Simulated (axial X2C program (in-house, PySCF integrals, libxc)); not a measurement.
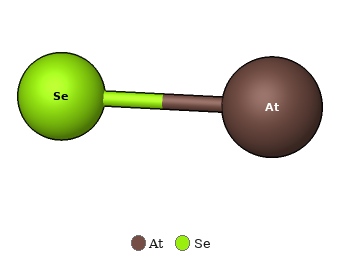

The molecule at the reference distance of 2.553 Å.

**Relativistic diatomic calculation, with input and output: AtSe**

- system: AtSe, single determinant with M_S = 3/2 and |Λ| = 0 (not the lowest found).
- method: PBE0, spin-free X2C-1e, At dyall-cv3z, Se dyall-cv3z (cores contracted) (axial X2C program (in-house, PySCF integrals, libxc))

The input:
```
{"zs": [85, 34], "q": 0, "bas": ["dyall-cv3z", "dyall-cv3z"], "levels": ["PBE0", "HF", "r2SCAN"], "cc": true, "r0": 2.63, "thr": -1.0, "nmax": 90, "npts": 10, "nst": 2, "ntry": 6}
```

The line is the task of a batch: nuclear charges, charge, bases, the levels to run, a first guess of the distance and further settings. This report covers PBE0 without spin-orbit coupling. The log is that of the reference distance 2.553 Å, started from orbitals converged before.

Launched within a batch (the task file carries these settings):
```bash
python <driver script> task.json out
```

Output:
```
spin-free X2C-1e  PBE0
basis functions 250  fitting functions 1408  grid points 5803
iter        total energy     max residual
   1     -25303.297152684     6.60e-06
   2     -25303.297152686     1.13e-05
converged
one-electron -35796.24390272  Coulomb 10403.28759337  exact exchange -125.40151951  xc functional -383.96875570  nuclear repulsion 599.02943187
```

The points of the curve:

```
R (Å)    E (hartree)  dipole (D; origin at the first atom, positive when the second is positive)  highest filled (eV)  lowest empty (eV)
2.323  −25303.254227                                                                       −0.10                −3.78              −4.14
2.400  −25303.273425                                                                       −0.02                −4.15              −4.21
2.476  −25303.287361                                                                        0.09                −4.51              −4.28
2.553  −25303.297153                                                                        0.24                −4.84              −4.36
2.642  −25303.304522                                                                        0.43                −5.21              −4.45
2.732  −25303.308567                                                                        0.64                −5.54              −4.54
2.847  −25303.310260                                                                        0.92                −5.92              −4.64
```

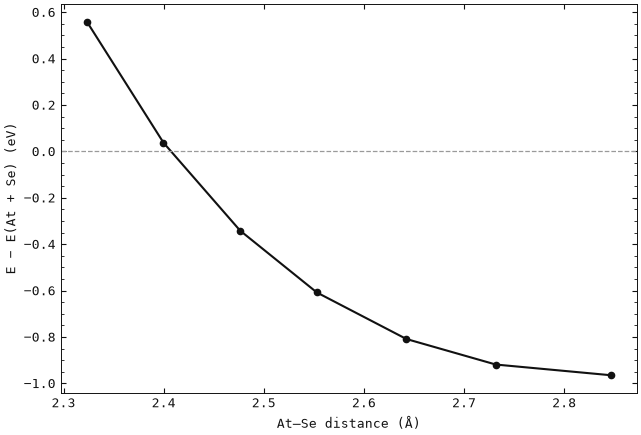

Energy at 7 bond lengths, for one set of occupations held fixed; the line joins the points. The lowest point is at 2.85 Å, the end of the range, so no minimum is bracketed. The lowest point lies 0.97 eV below At + Se.

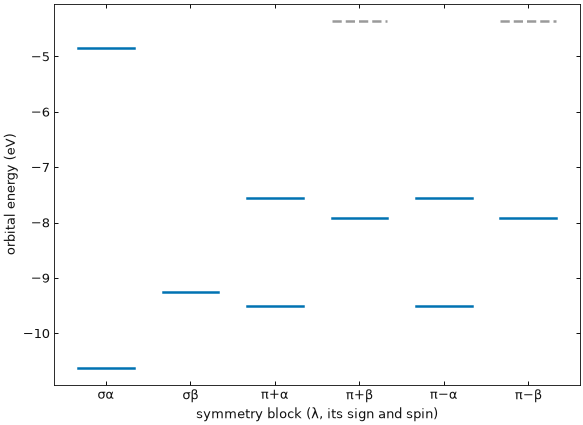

Orbital energies near the frontier at 2.55 Å, filled (solid) and empty (dashed); a label such as π−α means λ = −1 and α spin. The highest filled orbital (σα; 43 % At p, 35 % Se p) lies at −4.84 eV, the lowest empty one (π+β; 70 % Se p, 27 % At p) at −4.36 eV.

Key numbers:

- outcome: converged
- largest ⟨S²⟩ along the curve: 3.76
- hardware: 1 thread of Arm Neoverse V2, 24 GiB of memory available, shared host
- wall time: 5.5 s

Remarks:

Limits: 7 of the 10 points asked for were kept; at some distances an empty level lies below a filled one, since the occupations are held fixed.
